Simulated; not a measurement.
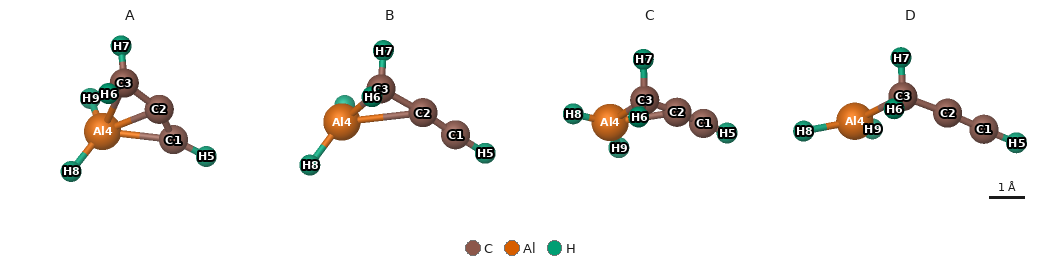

4 geometries from one relaxation of C3H5Al, in shuffled order. The picture is a ball-and-stick view, seen from a free direction.



These are results of RKS PBE-D4/def2-SVP, not measurements. Settings: force threshold 0.03 eV/Å; at most 250 steps.

### Order the frames from highest to lowest energy.

C, D, B, A. They are steps 0, 8, 15, 27, at +394.2 kcal/mol, +13.5 kcal/mol, +9.95 kcal/mol relative to the last. The energy falls by 394.2 kcal/mol in 27 geometry steps. Largest force component: 31 eV/Å at the start, 0.028 eV/Å at the end. The atom that moves furthest after the best rigid fit is H8 (1.73 Å). Largest moves by element: H 1.73 Å, C 0.59 Å, Al 0.47 Å. Near-neighbour distances that change, for instance: C1–Al4 2.707 → 2.073 Å, C3–Al4 1.789 → 2.319 Å, C1–C3 2.056 → 2.575 Å, Al4–H8 1.191 → 1.594 Å. Among the angles between lasting bonds that change: C1–C2–Al4 118.9° → 70.3°, C2–C1–H5 179.0° → 137.6°, C3–Al4–H9 137.7° → 106.6°. Cost: 36 s on 2 threads of Arm Neoverse V1, on a shared host.
